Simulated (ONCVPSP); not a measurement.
# Phosphorus: generating and testing an ONCV potential

Do these settings give a usable potential? It is generated, then checked for transferability, scattering, ghosts and hardness.

The numbers are computed with ONCVPSP 4.0.1.1 (patched build) (PBEsol, scalar-relativistic, spin-unpolarised reference atom).

## (1) Settings

The settings as typed:

```json
{"element": "phosphorus (P, Z = 15)", "type": "optimised norm-conserving Vanderbilt (ONCV)", "frozen core": "[Ne]", "valence charge": "5", "reference configuration": "3s1.75 3p3.25", "partial waves": "3s: rc 1.40 bohr, ncon 4, nbas 7, qcut 5.5 1/bohr, 2 projectors, debl 0.8 Ha; 3p: rc 2.00 bohr, ncon 5, nbas 10, qcut 3.7 1/bohr, 1 projector; d scattering state at 0.24 Ha: rc 1.90 bohr, ncon 3, nbas 6, qcut 4.7 1/bohr, 2 projectors, debl 3.5 Ha", "local potential": "polynomial inside 1.35 bohr (lpopt 5, dvloc0 2 Ha)", "core correction": "polynomial model core, fcfact 0.3"}
```

An earlier all-electron run gives the scale for the radii.

All-electron outer shells of the reference configuration (PBEsol, scalar-relativistic, ld1.x):

```csv
shell,level (eV),outermost node (bohr),outermost maximum (bohr)
2s,-173.96,0.14,0.42
2p,-124.72,–,0.36
3s,-14.10,0.65,1.58
3p,-5.63,0.64,1.83
```

## (2) Generation

File P.dat:

```
# ATOM AND REFERENCE CONFIGURATION
# atsym  z   nc   nv     iexc    psfile
  P 15.00    3    2  -116133      upf
#
#   n    l    f
    1    0    2.00
    2    0    2.00
    2    1    6.00
    3    0    1.75
    3    1    3.25
#
# PSEUDOPOTENTIAL AND OPTIMIZATION
# lmax
    2
#
#   l,   rc,      ep,       ncon, nbas, qcut
    0    1.40    0.00    4    7    5.50
    1    2.00    0.00    5   10    3.70
    2    1.90    0.24    3    6    4.70
#
# LOCAL POTENTIAL
# lloc, lpopt,  rc(5),   dvloc0
    4    5    1.35    2.00
#
# VANDERBILT-KLEINMAN-BYLANDER PROJECTORs
# l, nproj, debl
    0    2    0.80
    1    1    3.90
    2    2    3.50
#
# MODEL CORE CHARGE
# icmod, fcfact, rcfact
    1    0.30    0.00
#
# LOG DERIVATIVE ANALYSIS
# epsh1, epsh2, depsh
   -2.00    5.00    0.02
#
# OUTPUT GRID
# rlmax, drl
    6.00    0.01
#
# TEST CONFIGURATIONS
# ncnf
    4
# nvcnf
#   n    l    f
    2
    3    0    2.00
    3    1    3.00
#
    2
    3    0    2.00
    3    1    2.00
#
    2
    3    0    2.00
    3    1    1.00
#
    2
    3    0    1.00
    3    1    3.00
#
```

Command:

```
$ oncvpsp.x < P.dat > P.out
```

Output in P.out (without the consistency checks and plot data):

```text
ONCVPSP  (Optimized Norm-Conservinng Vanderbilt PSeudopotential)
scalar-relativistic version 4.0.1.1, modified

#   n    l    f        energy (Ha)
    1    0    2.00    -7.6463416E+01
    2    0    2.00    -6.3929581E+00
    2    1    6.00    -4.5833759E+00
    3    0    1.75    -5.1817387E-01
    3    1    3.25    -2.0674620E-01

Reference configufation results
  iterations    25
  all-electron total energy (Ha)   -3.41235719D+02

Begin loop to  construct optimized pseudo wave functions
and semi-local pseudopoentials for all angular momenta

   Wellstate for l =  0  n =  4
     eigenvalue =   0.2818
     asymptotic potential =   0.7818
     half-point radius =  5.2521

Calculating optimized projector #   1

 for l=   0

    Fraction of norm inside rc  0.259910
    Optimizing pswf for qcut=   5.49 a_B^-1,  ecut=  15.07 Ha
    Residual kinetic energy error=  9.02D-05 Ha

    Energy error per electron        Cutoff
         Ha          eV             Ha
         0.01000     0.27211        7.22
         0.00100     0.02721       10.47
         0.00010     0.00272       14.69
         0.00001     0.00027       60.67

Calculating optimized projector #   2

 for l=   0

    Fraction of norm inside rc  0.085114
    Optimizing pswf for qcut=   5.49 a_B^-1,  ecut=  15.07 Ha
    Residual kinetic energy error=  3.74D-04 Ha

    Energy error per electron        Cutoff
         Ha          eV             Ha
         0.01000     0.27211        7.90
         0.00100     0.02721       12.73
         0.00010     0.00272       19.62
         0.00001     0.00027       81.39

Calculating optimized projector #   1

 for l=   1

    Fraction of norm inside rc  0.424048
    Optimizing pswf for qcut=   3.71 a_B^-1,  ecut=   6.88 Ha
    Residual kinetic energy error=  1.31D-04 Ha

    Energy error per electron        Cutoff
         Ha          eV             Ha
         0.01000     0.27211        3.03
         0.00100     0.02721        4.40
         0.00010     0.00272        9.27
         0.00001     0.00027       71.62

   Wellstate for l =  2  n =  3
     eigenvalue =   0.2400
     asymptotic potential =   0.7400
     half-point radius =  4.6692

   Wellstate for l =  2  n =  5
     eigenvalue =   3.7400
     asymptotic potential =   4.2400
     half-point radius =  3.0672

Calculating optimized projector #   1

 for l=   2

    Fraction of norm inside rc  0.227496
    Optimizing pswf for qcut=   4.71 a_B^-1,  ecut=  11.08 Ha
    Residual kinetic energy error=  8.93D-04 Ha

    Energy error per electron        Cutoff
         Ha          eV             Ha
         0.01000     0.27211        7.30
         0.00100     0.02721       11.00
         0.00010     0.00272       33.21
         0.00001     0.00027       56.15

Calculating optimized projector #   2

 for l=   2

    Fraction of norm inside rc  0.230115
    Optimizing pswf for qcut=   4.71 a_B^-1,  ecut=  11.08 Ha
    Residual kinetic energy error=  1.23D-01 Ha

    Energy error per electron        Cutoff
         Ha          eV             Ha
         0.01000     0.27211       27.13
         0.00100     0.02721       49.94
         0.00010     0.00272       81.98

Construct Vanderbilt / Kleinmman-Bylander projectors

B matrix Hermiticity error, ll=   0
   1   2    3.0039E-05

  Orthonormal projector coefficients -1.1713E+01  2.0331E+00

B matrix Hermiticity error, ll=   2
   1   2   -4.1414E-05

  Orthonormal projector coefficients -3.8154E+00 -1.0139E+00

Model core correction analysis
  based on d2Exc/dn_idn_j

d2excae - all-electron derivatives

   -2.822172D-02   -1.843615D-02
   -1.906855D-02   -1.275487D-02

d2excps - pseudofunction derivatives with no core correction

   -3.101177D-02   -2.019600D-02
   -2.082603D-02   -1.378585D-02

rms 2nd derivative error    1.938627E-03

Polynomial model core charge

d2excps - pseudofunction derivatives with core correction

   -2.876410D-02   -1.877037D-02
   -1.940299D-02   -1.289698D-02

rms 2nd derivative error    3.667189E-04

Pseudoatom total energy   -6.347501

Diagnostic tests using Vanderbilt-Kleinman-Bylander pseudopotentials
  1 or more projectors used as specified by nproj input data

   l    rcore       rmatch      e in        delta e   norm test  slope test

   0   1.4037327   1.4463531  -0.5181739  -0.0000020   1.0000371   1.0000133
run_diag: lschvkbbe ERROR   2   1   0  60  2.81826125E-01  2.03643513E-01
   0   1.4037327   1.4463531   0.2818261  -0.0781826   0.0202978   0.0239117

   1   2.0098483   2.0708716  -0.2067462  -0.0000009   1.0000002   1.0000124

   2   1.9045020   1.9623269   0.2400000  -0.0001302   0.9999693   0.9999693
   2   1.9045020   1.9623269   3.7400000  -0.0004041   1.0001519   1.0001519

 Testing for bound ghosts
   n   l    E NL Schr. Eq   E Basis Diag.   E Cutoff

       0                       -4.631964     94.43  WARNING - GHOST(-)
   1   0       -0.518176       -0.501451     94.43

   2   1       -0.206747       -0.201663     97.50

 Testing for highly-localized positive-energy ghosts
       l    <radius>/rc     E Basis Diag.   E Cutoff

Test configuration 0

   n   l     f        eae           eps        diff
   1   0  2.0000  -76.46341624
   2   0  2.0000   -6.39295814
   2   1  6.0000   -4.58337589
   3   0  1.7500   -0.51817387   -0.51817587   -2.00D-06
   3   1  3.2500   -0.20674620   -0.20674705   -8.58D-07

    Total energies and differences
      AE_ref= -3.41235719D+02  AE_tst= -3.41235719D+02  dif=  0.00D+00
      PS_ref= -6.34750122D+00  PS_tst= -6.34750122D+00  dif= -8.88D-16
      PSP excitation error=  8.88D-16

Test configuration 1

   n   l     f        eae           eps        diff
   1   0  2.0000  -76.44862841
   2   0  2.0000   -6.37853986
   2   1  6.0000   -4.56907659
   3   0  2.0000   -0.51144803   -0.51149522   -4.72D-05
   3   1  3.0000   -0.20137692   -0.20139615   -1.92D-05

    Total energies and differences
      AE_ref= -3.41235719D+02  AE_tst= -3.41313405D+02  dif= -7.77D-02
      PS_ref= -6.34750122D+00  PS_tst= -6.42519315D+00  dif= -7.77D-02
      PSP excitation error=  5.61D-06

Test configuration 2

   n   l     f        eae           eps        diff
   1   0  2.0000  -76.84685028
   2   0  2.0000   -6.76886262
   2   1  6.0000   -4.96014388
   3   0  2.0000   -0.85361955   -0.85335529    2.64D-04
   3   1  2.0000   -0.52112793   -0.52094205    1.86D-04

    Total energies and differences
      AE_ref= -3.41235719D+02  AE_tst= -3.40957002D+02  dif=  2.79D-01
      PS_ref= -6.34750122D+00  PS_tst= -6.06883418D+00  dif=  2.79D-01
      PSP excitation error=  5.00D-05

Test configuration 3

   n   l     f        eae           eps        diff
   1   0  2.0000  -77.33751556
   2   0  2.0000   -7.24264896
   2   1  6.0000   -5.43541786
   3   0  2.0000   -1.24568710   -1.24485686    8.30D-04
   3   1  1.0000   -0.89082118   -0.89031456    5.07D-04

    Total energies and differences
      AE_ref= -3.41235719D+02  AE_tst= -3.40254658D+02  dif=  9.81D-01
      PS_ref= -6.34750122D+00  PS_tst= -5.36680217D+00  dif=  9.81D-01
      PSP excitation error=  3.62D-04

Test configuration 4

   n   l     f        eae           eps        diff
   1   0  2.0000  -76.90217550
   2   0  2.0000   -6.82328011
   2   1  6.0000   -5.01397400
   3   0  1.0000   -0.87891771   -0.87825095    6.67D-04
   3   1  3.0000   -0.54297870   -0.54258977    3.89D-04

    Total energies and differences
      AE_ref= -3.41235719D+02  AE_tst= -3.40622769D+02  dif=  6.13D-01
      PS_ref= -6.34750122D+00  PS_tst= -5.73476820D+00  dif=  6.13D-01
      PSP excitation error=  2.17D-04
```

Wall time 4.1 s (1 thread of Neoverse-N1, shared host).

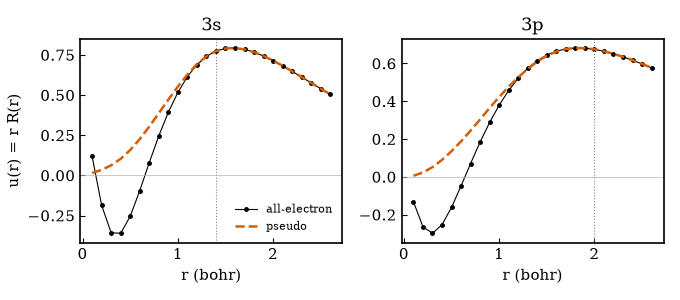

Bound waves of the atom and their pseudo partners (3s, 3p), with the matching radii dotted. The curves join 26 sampled radii.

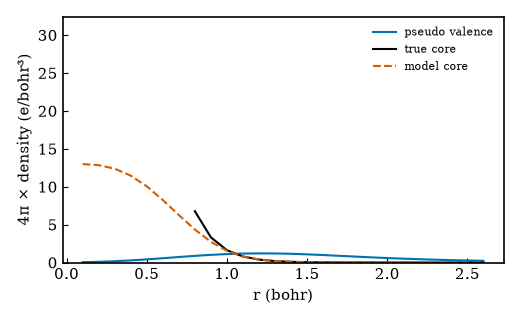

Valence density, true core and model core. The true core is left out near the nucleus, where the program caps it.

## (3) Transferability, from the output's test configurations

Energies count from the reference configuration 3s1.75 3p3.25; the error is all-electron less pseudo.

| valence configuration | charge | ΔE all-electron (eV) | error AE − PS (meV) |
| --- | --- | --- | --- |
| 3s2 3p3 | 0 | -2.114 | +0.2 |
| 3s2 3p2 | +1 | 7.584 | +1.4 |
| 3s2 3p1 | +2 | 26.696 | +9.9 |
| 3s1 3p3 | +1 | 16.679 | +5.9 |

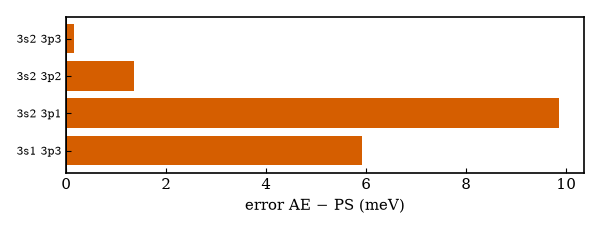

Error of the potential in each test configuration.

## (4) Scattering by logarithmic derivatives

Taken from the files of the generation run. The phase is arctan(r·R′/R) of the radial function R, unwrapped, with energies in Ha. A pole is an energy at which the radial function vanishes at the test radius. The pseudo phase is shifted by a multiple of π to meet the all-electron one at the reference energy. Levels narrower than the energy grid can be missing from the poles. The last column is the largest difference on the grid between −0.5 and +0.5 Ha.

| channel | radius (bohr) | reference (Ha) | poles AE | poles PS | window around the reference with phases within 0.05 rad (Ha) | largest difference near zero (rad) |
| --- | --- | --- | --- | --- | --- | --- |
| s | 1.42 | -0.52 | 3.67 | 3.71 | the whole range | 0.000 |
| p | 2.03 | -0.21 | 1.02 | 0.97 | below 1.8 | 0.003 |
| d | 1.93 | 0.24 | 1.74 | 1.75 | the whole range | 0.000 |

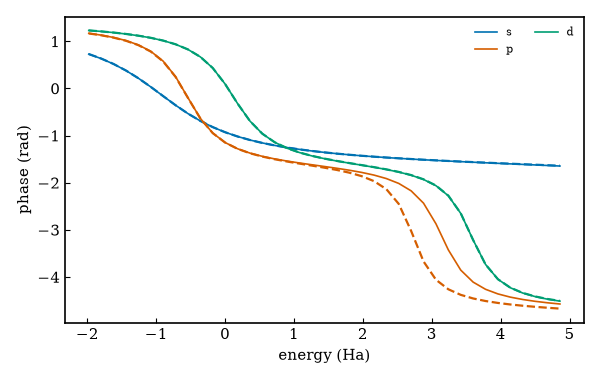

Phases by channel: all-electron solid, pseudo dashed.

## (5) Plane-wave cutoff and ghosts

From the same output: the cutoffs (Ha) at which the residual kinetic energy of the hardest occupied pseudo-wave falls to 1 and 0.1 mHa per electron are 10 Ha and 15 Ha.

The program's own ghost test: GHOST(-) flagged for s at -126.0 eV; no localised positive-energy state flagged.

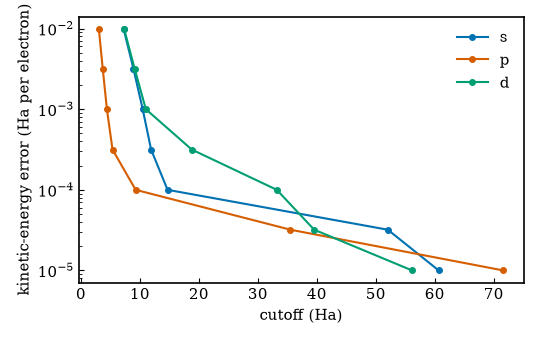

Convergence profile of the first projector's wave in each channel.

## (6) Outcome

| quantity | value |
| --- | --- |
| cutoffs for 1 and 0.1 mHa per electron, occupied waves | 10 Ha and 15 Ha |
| bound ghosts | s at -126.04 eV |
| GHOST(+) flags | none at low energy |
| largest test error (AE − PS) | +9.9 meV, for 3s2 3p1 |
| largest phase difference near zero energy, channels read | 0.003 rad |
| rms error of d²Exc/dn², without and with the model core | 1.94 and 0.37 mHa |

In words: A bound ghost (s) makes it unfit for use: electrons can fall into a state that the atom doesn't have. By total energies transferability is good: the largest error is 9.9 meV on 26.7 eV, for 3s2 3p1. Atomic tests can pass in spite of a ghost, since they solve only for the levels asked. By its cutoff, 10 Ha for the looser tolerance, it is soft on the atom at that tolerance. At the looser tolerance the 3s wave is the slowest; 3p needs 4 Ha. Near zero energy the phases of the channels with partial waves agree within 0.003 rad. These are tests on the free atom; a crystal test is still owed.
